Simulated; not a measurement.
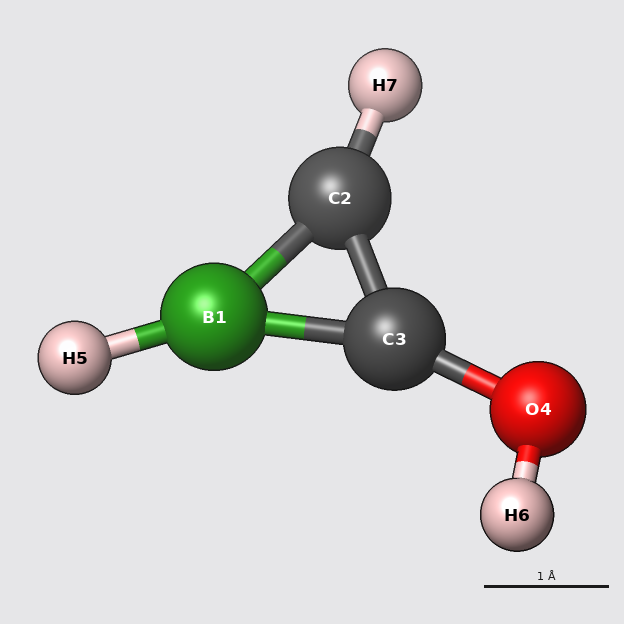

The atoms are numbered. Computed geometry: PBE0-D4/def2-TZVP optimisation. No frequency run is at hand to confirm it as a minimum.

What are the angles C2–B1–C3, C2–B1–H5, C3–B1–H5, B1–C2–C3, B1–C2–H7, C3–C2–H7, B1–C3–C2, B1–C3–O4, C2–C3–O4, C3–O4–H6?

| angle | degrees |
| --- | --- |
| C2–B1–C3 | 54.5 |
| C2–B1–H5 | 151.6 |
| C3–B1–H5 | 153.9 |
| B1–C2–C3 | 62.8 |
| B1–C2–H7 | 156.1 |
| C3–C2–H7 | 141.1 |
| B1–C3–C2 | 62.7 |
| B1–C3–O4 | 159.3 |
| C2–C3–O4 | 138.0 |
| C3–O4–H6 | 108.8 |

The PBE0-D4/def2-TZVP run behind this (7 atoms in its input) took 13 s of wall time on 2 threads of Arm Neoverse V2. The host was shared, and the program was a development build.
